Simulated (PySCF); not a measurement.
## Run report: C6H13FSe, NMR shielding calculation

C6H13FSe, SMILES C[Se][C@@H](C)C[C@H](C)F, computed with GIAO PBE0/6-31G* NMR shielding, non-relativistic, gas phase (PySCF 2.14.0).

The geometry comes from this level: GFN2-xTB. Figures and captions count atoms from 1; the log counts them from 0 in places.

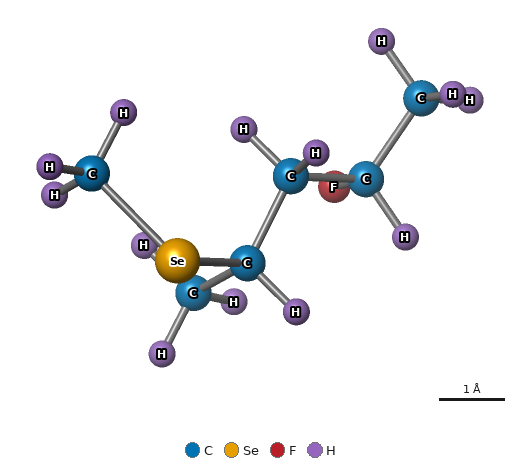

The input geometry (ball-and-stick view, seen at a tilt).

Results in brief

| quantity | value |
| --- | --- |
| outcome | converged |
| total energy | −2736.886487 hartree |
| HOMO | −5.85 eV |
| LUMO | 0.79 eV |
| dipole moment | 1.34 D |
| isotropic shielding, C | 107.1 to 187.7 ppm |
| isotropic shielding, Se | 1630.1 ppm |
| isotropic shielding, F | 387.0 ppm |
| isotropic shielding, H | 27.4 to 31.5 ppm |
| hardware | 1 CPU thread, shared host |
| wall time | 24 s |
| peak memory | 0.8 GiB |

Remarks

Spin–orbit coupling is left out, which matters for the heavy atoms.

The input
```
{"job": {"xc": "PBE0", "basis": "6-31G*", "kind": "nmr", "pop": false}, "charge": 0, "multiplicity": 1}
C      2.885751     1.004802     0.401109
Se     2.338605     0.105241    -1.245550
C      0.623186    -0.736947    -0.644830
C      0.871150    -1.748823     0.457053
C     -0.384758     0.345066    -0.273315
C     -1.828258    -0.155291    -0.218555
C     -2.830876     0.989148    -0.190745
F     -2.012170    -0.916307     0.925701
H      3.039668     0.270522     1.186909
H      2.134716     1.735155     0.689704
H      3.822973     1.508562     0.180814
H      0.292120    -1.248564    -1.555659
H      1.205414    -1.256169     1.367846
H      1.627056    -2.468803     0.149698
H     -0.046014    -2.286400     0.685463
H     -0.342294     1.144560    -1.016560
H     -0.134762     0.766332     0.702869
H     -2.037981    -0.833709    -1.056501
H     -3.835263     0.595763    -0.054783
H     -2.607297     1.661917     0.633910
H     -2.789885     1.540886    -1.125051
```

The first line tells a small driver script what to run in PySCF; the rest is the geometry in Å.

Run as:
```bash
OMP_NUM_THREADS=1 python <driver script> task.json out
```

Log
```
coarse grid: 75848 points
cycle   1  E = -2736.8122886734  dE = -2.983e-01  |g| = 5.939e-01  |ddm| = 3.979e+00
cycle   2  E = -2736.7910023305  dE =  2.129e-02  |g| = 7.244e-01  |ddm| = 1.115e+00
cycle   3  E = -2736.8849727546  dE = -9.397e-02  |g| = 8.460e-02  |ddm| = 6.068e-01
cycle   4  E = -2736.8863693581  dE = -1.397e-03  |g| = 2.490e-02  |ddm| = 9.774e-02
cycle   5  E = -2736.8865025489  dE = -1.332e-04  |g| = 5.497e-03  |ddm| = 2.603e-02
cycle   6  E = -2736.8865095375  dE = -6.989e-06  |g| = 1.615e-03  |ddm| = 8.673e-03
final grid: 161768 points
cycle   7  E = -2736.8864855843  dE =  3.212e-07  |g| = 2.154e-03  |ddm| = 5.280e-03
cycle   8  E = -2736.8864844952  dE =  1.089e-06  |g| = 3.041e-03  |ddm| = 5.896e-03
cycle   9  E = -2736.8864867074  dE = -2.212e-06  |g| = 1.745e-04  |ddm| = 3.357e-03
cycle  10  E = -2736.8864867156  dE = -8.170e-09  |g| = 3.477e-05  |ddm| = 2.486e-04
cycle  11  E = -2736.8864867159  dE = -2.901e-10  |g| = 6.217e-06  |ddm| = 3.591e-05
```

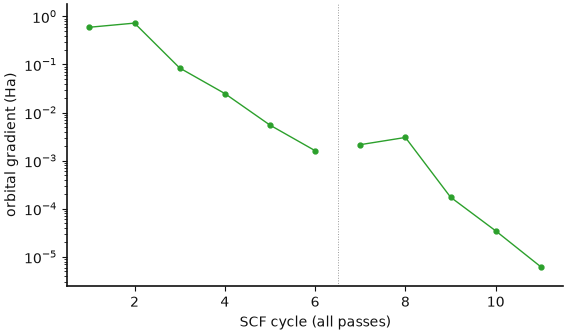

Convergence of the self-consistent field: orbital gradient against the SCF cycle. The dotted line marks the change from a coarse to the final integration grid. The first 6 cycles use a coarse grid, the final grid takes over at cycle 7, and the field converges after 11 cycles in all.

```
converged SCF energy = -2736.8864867159

GIAO shielding tensors (ppm)
atom      isotropic    diamagn.    paramagn.     s11        s22        s33       span
  0 C      187.693     250.251     -62.558    177.260    187.311    198.508     21.248
  1 Se    1630.055    2995.914   -1365.859   1211.439   1563.090   2115.637    904.199
  2 C      151.369     242.627     -91.258    134.455    147.592    172.060     37.605
  3 C      173.660     249.329     -75.669    152.886    174.201    193.893     41.007
  4 C      149.698     249.370     -99.672    123.922    152.034    173.139     49.217
  5 C      107.073     238.221    -131.148     76.186     97.149    147.886     71.700
  6 C      172.882     249.368     -76.486    154.212    169.658    194.775     40.562
  7 F      386.963     472.785     -85.822    376.867    383.499    400.524     23.657
  8 H       30.249      30.227       0.022     24.343     28.835     37.569     13.225
  9 H       30.405      31.176      -0.771     24.010     29.509     37.694     13.683
 10 H       30.894      29.041       1.853     25.311     27.480     39.891     14.579
 11 H       29.534      30.662      -1.128     25.433     28.150     35.018      9.585
 12 H       30.930      32.131      -1.201     27.222     30.652     34.916      7.694
 13 H       30.812      30.263       0.550     25.525     29.351     37.561     12.036
 14 H       30.347      30.737      -0.390     24.097     30.467     36.478     12.381
 15 H       30.125      32.528      -2.403     22.884     32.280     35.210     12.326
 16 H       30.173      33.610      -3.437     25.899     30.800     33.821      7.923
 17 H       27.380      29.906      -2.526     25.683     27.164     29.293      3.610
 18 H       30.897      28.506       2.391     26.856     28.485     37.350     10.493
 19 H       31.064      30.024       1.040     27.340     30.583     35.269      7.929
 20 H       31.494      29.556       1.938     27.391     30.176     36.917      9.526
```

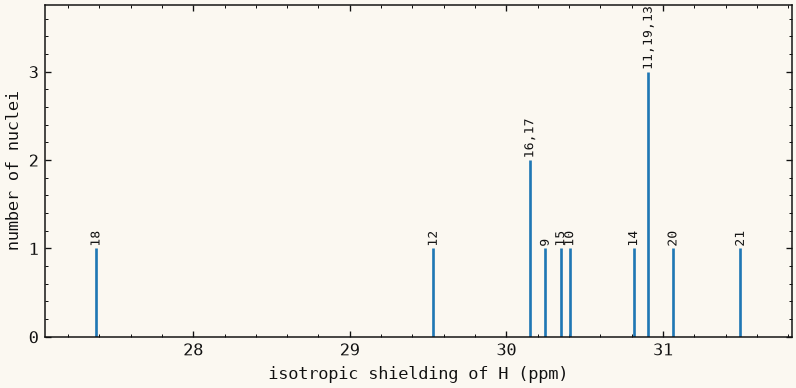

Isotropic shieldings of the hydrogen nuclei in this fixed geometry, labelled by atom number; shielding grows to the right, so chemical shift grows to the left. The least shielded is H18 (27.4 ppm), the most shielded H21 (31.5 ppm).

Hardware used: one thread of Arm Neoverse V2. The machine was shared with other jobs.
